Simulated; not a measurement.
## Run report: BF3 (charge −1), geometry relaxation

The run: geometry relaxation of BF3, charge −1, multiplicity 2. Method and program: PBE0/def2-SVP, UKS.

Figures and captions count atoms from 1; the log counts them from 0 in places.

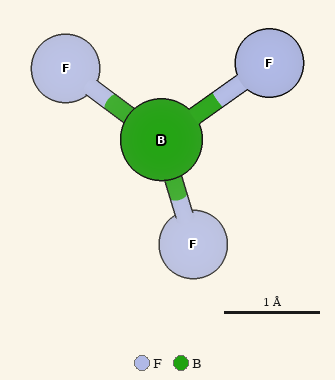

The input geometry (ball-and-stick view, seen at a tilt).

Input file:
```yaml
crystal:
  periodic: [false, false, false]
  atoms:
    - {symbol: F, position_ang: [-0.057100, -0.040200, 1.404000]}
    - {symbol: B, position_ang: [0.000000, 0.000000, 0.000100]}
    - {symbol: F, position_ang: [-1.262500, -0.319100, -0.529700]}
    - {symbol: F, position_ang: [0.370700, 1.290300, -0.417200]}
basis:
  gaussian:
    orbitals: def2-SVP
total_charge: -1
magnetization:
  spin_polarized: true
  initial_magnetization: 1
hamiltonian:
  xc: pbe0
relax: {}
```

Hardware: 1 thread of Arm Neoverse V2, 24 GiB of memory available, shared host.

Command:
```bash
dft run input.yaml --threads 1 --pin off --max-ram 3480MiB --events-out events.jsonl --progress --plain --runs-dir runs
```

Log:
```
The last accepted step is kept in runs//last_step.txt (removed where the run ends without a failure and the disk answers)
Functional definition: PBE0
  name "PBE0"
  parameter a = 0.25
  parameter kappa = 0.804
  parameter beta = 0.06672455060314922
  exchange = (1 - a)*pbe_x(kappa = kappa, mu = beta*pi^2/3) + a*exact_x
  correlation = pbe_c(beta = beta)
587 factors; integrals over basis functions are off by at most 3.0e-4 eV
mean field evaluation 1: about -8814.6701 eV, gradient 7.4e0 eV
mean field evaluation 2: about -8814.9118 eV, gradient 5.0e0 eV
mean field evaluation 4: about -8814.9849 eV, gradient 5.6e-1 eV
mean field evaluation 8: about -8815.0567 eV, gradient 6.0e-3 eV
mean field -8815.05671936 eV, -323.9473593766 hartree, gradient 2.0e-5 eV, S^2 0.750989; 0 other end points of the search recorded, 0 dependent functions left out
the calculation of the forces begins
reference -8815.05674018 eV, -323.9473601415 hartree; 17, 16 occupied and 39, 40 virtual orbitals, 587 factors
relax step   1: F+E_penalty+E_count = -8815.05671936 eV  Δ(F+E_penalty+E_count) = +0.000e0 eV  max|allowed force component| = 6.920e-2 eV/Å  Δτ_max = 0.0000 Å  (25 SCF iters, accepted)
these checks for a lower state are left out or cut short: starts, cluster_reference, orbital_swaps, neighbouring_geometries, increment
587 factors; integrals over basis functions are off by at most 3.0e-4 eV
mean field evaluation 16: about -8814.9852 eV, gradient 5.4e-1 eV
mean field -8815.05713958 eV, -323.9473748193 hartree, gradient 1.0e-5 eV, S^2 0.750986; 0 other end points of the search recorded, 0 dependent functions left out
the calculation of the forces begins
reference -8815.05716042 eV, -323.9473755850 hartree; 17, 16 occupied and 39, 40 virtual orbitals, 587 factors
relax step   2: F+E_penalty+E_count = -8815.05713958 eV  Δ(F+E_penalty+E_count) = -4.202e-4 eV  max|allowed force component| = 5.298e-2 eV/Å  Δτ_max = 0.0073 Å  (31 SCF iters, accepted)
these checks for a lower state are left out or cut short: starts, cluster_reference, orbital_swaps, neighbouring_geometries, increment
587 factors; integrals over basis functions are off by at most 3.0e-4 eV
mean field -8815.05729294 eV, -323.9473804552 hartree, gradient 1.1e-5 eV, S^2 0.750988; 0 other end points of the search recorded, 0 dependent functions left out
the calculation of the forces begins
reference -8815.05731377 eV, -323.9473812206 hartree; 17, 16 occupied and 39, 40 virtual orbitals, 587 factors
relax step   3: F+E_penalty+E_count = -8815.05729294 eV  Δ(F+E_penalty+E_count) = -1.534e-4 eV  max|allowed force component| = 9.189e-3 eV/Å  Δτ_max = 0.0027 Å  (23 SCF iters, accepted)
587 factors; integrals over basis functions are off by at most 3.0e-4 eV
mean field evaluation 32: about -8814.9115 eV, gradient 5.0e0 eV
```

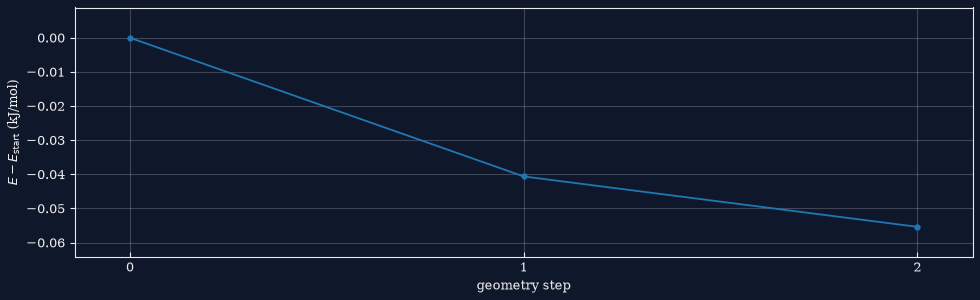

Progress of the relaxation, step by step (the first geometry is step 0 here and step 1 in the log). After 2 geometry steps the energy has fallen by 0.06 kJ/mol. The largest force component goes from 0.069 to 0.0092 eV/Å. B2 moves most after the best rigid fit: 0.005 Å. Largest moves by element: B 0.005 Å, F 0.003 Å. (Atoms are counted from 1 in the order of the input.)

```
mean field -8815.05729294 eV, -323.9473804552 hartree, gradient 1.1e-5 eV, S^2 0.750988; 1 other end points of the search recorded, 0 dependent functions left out
the calculation of the forces begins
reference -8815.05731377 eV, -323.9473812206 hartree; 17, 16 occupied and 39, 40 virtual orbitals, 587 factors
Total energy: -8815.05731377 eV, -323.9473812206 hartree
Atom 0 at    -0.055521    -0.041948     1.406126 Å, force    -0.000370    -0.000254     0.009189 eV/Å
Atom 1 at    -0.003139     0.003083     0.001555 Å, force     0.004710    -0.004416    -0.004641 eV/Å
Atom 2 at    -1.263411    -0.321433    -0.531609 Å, force    -0.006351    -0.001770    -0.002575 eV/Å
Atom 3 at     0.373171     1.291298    -0.418872 Å, force     0.002010     0.006440    -0.001973 eV/Å
Dipole moment:    -0.169683     0.166469     0.081849 e Å
```

Trajectory as extended XYZ (Å, eV, eV/Å), 3 frames, from step=1 to step=3:
```
4
Properties=species:S:1:pos:R:3:forces:R:3 step=1 energy=-8815.05672
F    -0.0571   -0.0402    1.4040    0.0346  -0.0386   0.0506
B     0.0000    0.0000    0.0001   -0.0692   0.0684   0.0279
F    -1.2625   -0.3191   -0.5297   -0.0199  -0.0515  -0.0419
F     0.3707    1.2903   -0.4172    0.0545   0.0218  -0.0367
4
Properties=species:S:1:pos:R:3:forces:R:3 step=2 energy=-8815.05714
F    -0.0547   -0.0428    1.4068   -0.0193   0.0193   0.0043
B    -0.0049    0.0048    0.0024    0.0530  -0.0517  -0.0288
F    -1.2636   -0.3225   -0.5324   -0.0122   0.0208   0.0125
F     0.3743    1.2915   -0.4196   -0.0215   0.0116   0.0119
4
Properties=species:S:1:pos:R:3:forces:R:3 step=3 energy=-8815.05729
F    -0.0555   -0.0419    1.4061   -0.0004  -0.0003   0.0092
B    -0.0031    0.0031    0.0016    0.0047  -0.0044  -0.0046
F    -1.2634   -0.3214   -0.5316   -0.0064  -0.0018  -0.0026
F     0.3732    1.2913   -0.4189    0.0020   0.0064  -0.0020
```

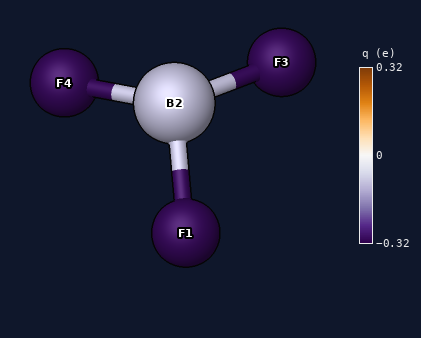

Mulliken charges, as the colour of each atom (ball-and-stick view, seen at a tilt; atoms are numbered from 1 in the order of the input). By element: F −0.30 and B −0.10 e.

Results in brief:

```csv
quantity,value
outcome,converged
total energy,−323.947381 hartree
basis functions,56
largest force,0.009 eV/Å
⟨S²⟩,0.751
SCF solution under orbital rotations,stable
wall time,7.5 s
peak memory,0.13 GiB
```
